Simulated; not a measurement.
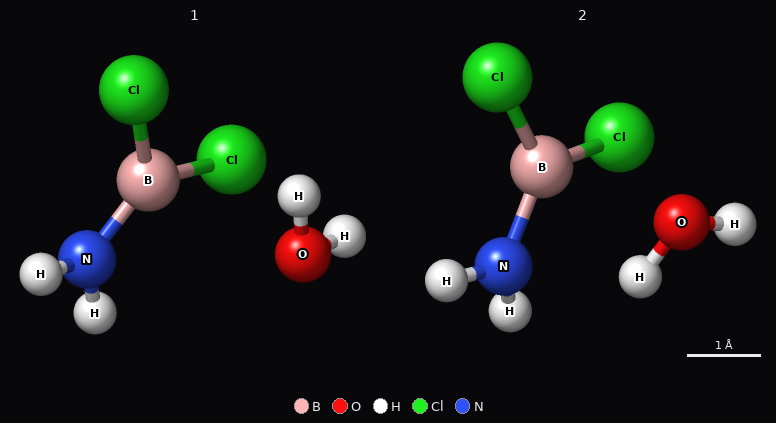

Two geometries of BNH₄OCl₂, drawn at one scale. One is the start of a relaxation, the other its converged end. The picture is a ball-and-stick view, seen at a tilt.

Theory: RKS r2SCAN-D4/6-31G*. Settings: no spin polarisation; force threshold 0.03 eV/Å; at most 50 steps.

### Which of the two is the end point?

Structure 1 is the relaxed one. The run was meant to prepare an end point of a later path (reaction) calculation, from a guessed geometry; whether the relaxed structure still is that end point isn't judged here. The atom that moves furthest after the best rigid fit is an H atom (1.52 Å). Largest moves by element: H 1.52 Å, O 0.48 Å, N 0.44 Å, Cl 0.39 Å, B 0.21 Å. Some distances before and after: B–N 1.477 → 1.388 Å, B–Cl 1.758 → 1.781 Å, H–O 0.987 → 0.969 Å. Among the angles between lasting bonds that change: B–N–H 119.5° → 122.0°, B–N–H 119.7° → 122.0°, Cl–B–Cl 121.4° → 119.1°. After 35 accepted moves (44 points after the start) the energy has fallen by 3.79 kcal/mol. Largest force component: 2 eV/Å at the start, 0.0052 eV/Å at the end. The line search rejected the trial steps at points 2, 8, 11, 13, 15, 20, 29, 34 and more of the run, counted from 0. The forces were under the threshold at step 10 (counted from 0), but the run went on from there. Cost: 2.3 min on 2 threads of Arm Neoverse V2, on a shared host, peak memory 0.17 GiB.

Limits of the set-up: the start holds two separate molecules, 2.3 Å apart at their closest, whose relative position is a soft coordinate.
